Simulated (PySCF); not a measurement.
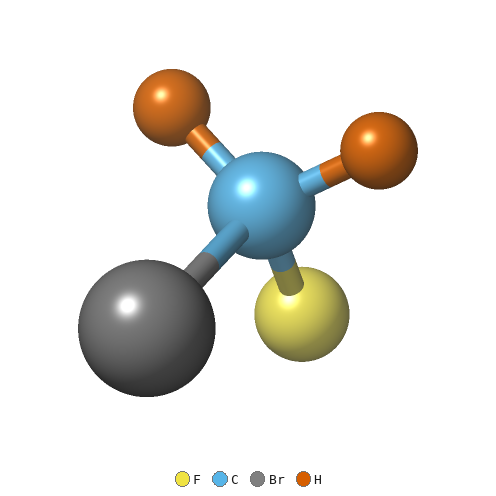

The geometry was computed by an optimisation with PBE0-D3(BJ)/def2-TZVP. No frequency run is at hand to confirm it as a minimum.

Draw it as a skeletal formula.

SMILES: FCBr

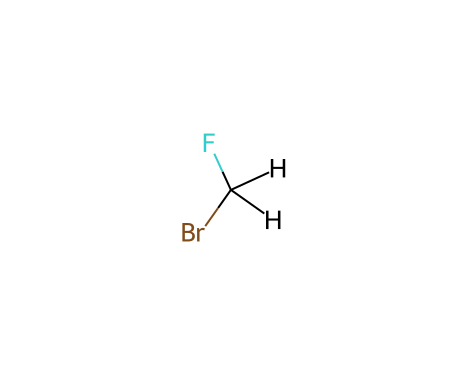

The PBE0-D3(BJ)/def2-TZVP geometry optimisation behind this (5 atoms in its input) needed 34 s of wall time on one thread of Arm Neoverse N1, with a peak memory of 0.48 GiB. The host was shared with other jobs.
